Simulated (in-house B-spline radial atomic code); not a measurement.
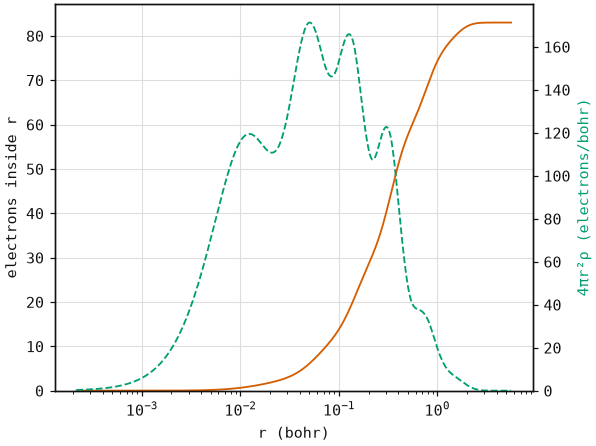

System: U⁹⁺ (Z = 92, 83 electrons), configuration [Xe] 4f14 5d10 6s2 6p3 (high spin). Theory: non-relativistic CAM-B3LYP, spin-polarised, spherical density, exact exchange averaged over the configuration, point nucleus, basis-set limit (computed with an in-house B-spline radial code).

The plot shows the number of electrons inside radius r (solid) and the radial density 4πr²ρ (dashed).

**Read the plot.**

The count levels off at 83 electrons. Half of them lie within 0.313 bohr, 90 % within 1.02 bohr and 99 % within 2.01 bohr. The radial density has minima at 0.021, 0.084 and 0.22 bohr, where the count stands at 1.9, 11.5 and 30.7; these part the shells that the density resolves.

The calculation behind this took 3.2 s (wall time) on one thread (processor not recorded).
